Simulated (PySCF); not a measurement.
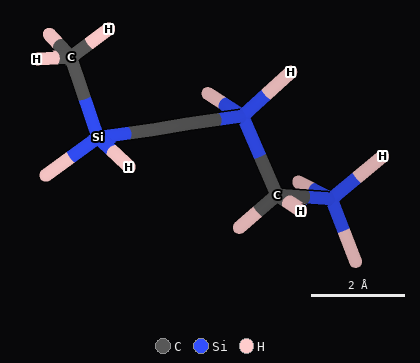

Fig. 1: The input geometry (stick view, seen at a tilt). Bond lengths as drawn: C–C 1.21 Å, C–H 1.09 Å, C–Si 1.85 to 1.90 Å and H–Si 1.47 Å.

**Run report: C4H12Si3, excited-state calculation**

The run: excited-state calculation of C4H12Si3, SMILES C[SiH2]C#C[SiH2]C[SiH3]. Method and program: TDDFT revPBE/def2-SVPD, vertical, gas phase, core orbitals frozen in the response (PySCF 2.14.0).

The geometry comes from this level: GFN2-xTB. It belongs to a series of runs on one base structure; here: revPBE/def2-SVPD; 12 states.

Input file
```
{"job": {"kind": "uv", "xc": "revPBE", "basis": "def2-SVPD", "nstates": 12, "ntriplets": 0, "tda": false}, "charge": 0, "multiplicity": 1}
C     -4.405453     0.777105    -0.243076
Si    -3.280048    -0.751632    -0.230647
C     -1.523385    -0.166564    -0.235657
C     -0.381732     0.238652    -0.253738
Si     1.374851     0.826528    -0.288264
C      2.503930    -0.690403    -0.078395
Si     4.365279    -0.333829    -0.159905
H     -5.454205     0.493978    -0.266474
H     -4.247721     1.388374     0.641227
H     -4.212161     1.401154    -1.111296
H     -3.511220    -1.551933     0.979930
H     -3.501668    -1.564831    -1.434362
H      1.613065     1.479447    -1.582315
H      1.567825     1.777139     0.814795
H      2.250352    -1.423325    -0.845913
H      2.275150    -1.167127     0.876015
H      5.120518    -1.573559     0.049387
H      4.731293     0.631091     0.880184
H      4.705527     0.218986    -1.473466
```

The first line tells a small driver script what to run in PySCF; the rest is the geometry in Å.

Run as:
```bash
OMP_NUM_THREADS=1 python <driver script> task.json out
```

The program's output
```
coarse grid: 16656 points
cycle   1  E = -1027.1721097239  dE =  1.204e-01  |g| = 6.813e-01  |ddm| = 7.860e+00
cycle   2  E = -1026.9880462404  dE =  1.841e-01  |g| = 1.025e+00  |ddm| = 2.890e+00
cycle   3  E = -1027.2986758693  dE = -3.106e-01  |g| = 9.137e-02  |ddm| = 1.691e+00
cycle   4  E = -1027.3014328964  dE = -2.757e-03  |g| = 4.179e-02  |ddm| = 2.836e-01
cycle   5  E = -1027.3018117873  dE = -3.789e-04  |g| = 2.428e-02  |ddm| = 7.937e-02
cycle   6  E = -1027.3019315350  dE = -1.197e-04  |g| = 1.311e-02  |ddm| = 4.363e-02
cycle   7  E = -1027.3019770826  dE = -4.555e-05  |g| = 1.729e-03  |ddm| = 1.863e-02
cycle   8  E = -1027.3019780438  dE = -9.611e-07  |g| = 3.145e-04  |ddm| = 4.355e-03
final grid: 145080 points
cycle   9  E = -1027.4753079467  dE = -2.256e-05  |g| = 1.029e-02  |ddm| = 1.624e-01
cycle  10  E = -1027.4752574017  dE =  5.054e-05  |g| = 1.688e-02  |ddm| = 3.365e-02
cycle  11  E = -1027.4753366228  dE = -7.922e-05  |g| = 1.079e-03  |ddm| = 2.164e-02
cycle  12  E = -1027.4753369936  dE = -3.709e-07  |g| = 3.103e-04  |ddm| = 2.466e-03
cycle  13  E = -1027.4753370191  dE = -2.548e-08  |g| = 1.220e-04  |ddm| = 6.842e-04
cycle  14  E = -1027.4753370216  dE = -2.510e-09  |g| = 7.552e-05  |ddm| = 2.405e-04
cycle  15  E = -1027.4753370232  dE = -1.555e-09  |g| = 9.777e-06  |ddm| = 1.115e-04
cycle  16  E = -1027.4753370232  dE = -2.592e-11  |g| = 3.491e-06  |ddm| = 2.935e-05
```

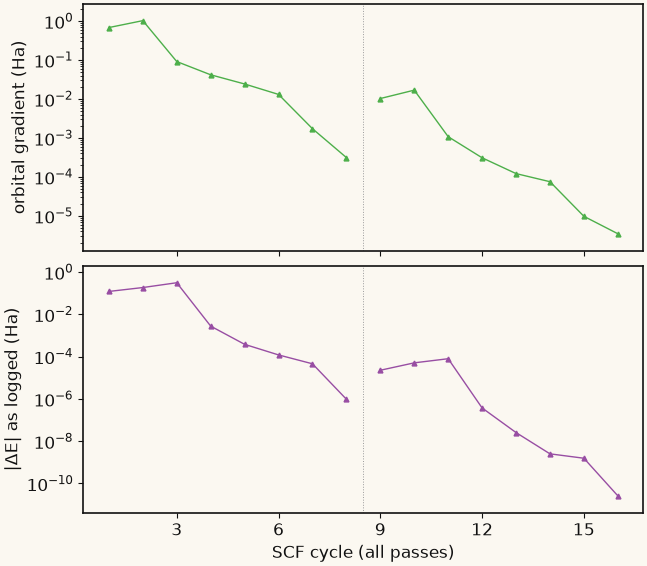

Fig. 2: Convergence of the self-consistent field: orbital gradient and size of the energy change against the SCF cycle. The dotted line marks the change from a coarse to the final integration grid. The first 8 cycles use a coarse grid, the final grid takes over at cycle 9, and the field converges after 16 cycles in all.

```
converged SCF energy = -1027.4753370232

Static polarisability (au): isotropic 138.718, principal 103.219 116.199 196.735

Singlet excitations
state   eV       nm        f      main configurations
  1   5.4900    225.8   0.00024   H-1->L 0.77, H->L+1 0.23
  2   5.5986    221.5   0.08458   H->L 0.68, H-1->L+1 0.31
  3   5.6347    220.0   0.00304   H->L+1 0.77, H-1->L 0.23
  4   6.4108    193.4   0.15871   H->L+2 0.70, H-1->L+1 0.15
  5   6.5077    190.5   0.20723   H-1->L+2 0.38, H-2->L 0.23, H->L+2 0.13
  6   6.5238    190.0   0.13683   H-1->L+2 0.59, H-2->L 0.16
  7   6.6521    186.4   0.00805   H->L+3 0.64, H-2->L 0.27
  8   6.6847    185.5   0.00072   H-2->L+1 0.95
  9   6.7237    184.4   0.00085   H-1->L+3 0.97
 10   6.7647    183.3   0.03278   H-3->L 0.85
 11   6.8136    182.0   0.00637   H->L+4 0.76, H-2->L 0.09
 12   6.8525    180.9   0.00750   H-1->L+4 0.93
```

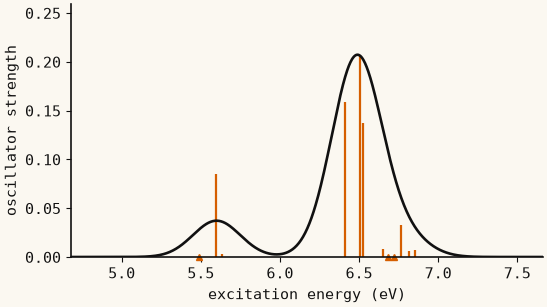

Fig. 3: Computed excitations as sticks (degenerate states added up, dark ones marked on the axis), with a Gaussian envelope of 0.35 eV full width at half maximum, scaled to the tallest. Of the 12 states the lowest lies at 5.49 eV (f = 0.000); the strongest line is at 6.51 eV, or 191 nm (f = 0.207).

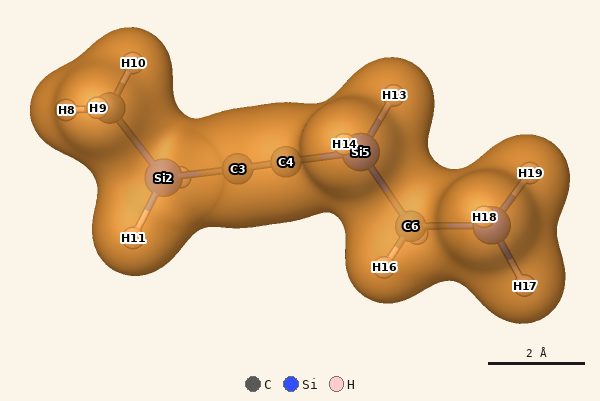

Fig. 4: Isosurface of the electron density at 0.1 e/Å³ (orange), seen at a tilt. At this value the surface is in one piece. On the grid the lowest density along these lines, outside the cores, is 2.7 e/Å³ (C–C, 1.21 Å), 0.74 e/Å³ (C–Si, 1.85 Å), 1.8 e/Å³ (C–H, 1.09 Å) and 0.74 e/Å³ (C–Si, 1.90 Å).

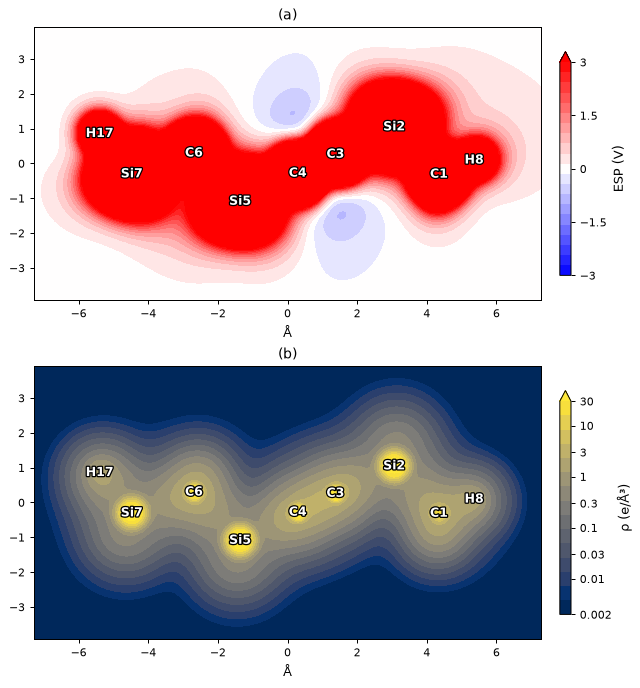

Fig. 5: (a) molecular electrostatic potential; (b) electron density on the plane of atoms C4, Si5 and C6. Atoms in the plane: C, Si and H. C–C (1.21 Å): ρ at the midpoint is about 2.7 e/Å³. C–Si (1.90 Å): ρ is about 0.89 e/Å³ halfway.

Results in brief

- outcome: converged
- total energy: −1027.475337 hartree
- HOMO: −6.66 eV
- LUMO: −1.29 eV
- dipole moment: 0.67 D
- mean polarisability: 138.72 a.u.
- lowest excitation: 5.49 eV
- hardware: 1 CPU thread, shared host
- wall time: 1.8 min
- peak memory: 0.75 GiB

Remarks

Settings chosen away from the usual ones: revPBE/def2-SVPD; 12 states.

Hardware used: one thread of Arm Neoverse N1. The machine was shared with other jobs.
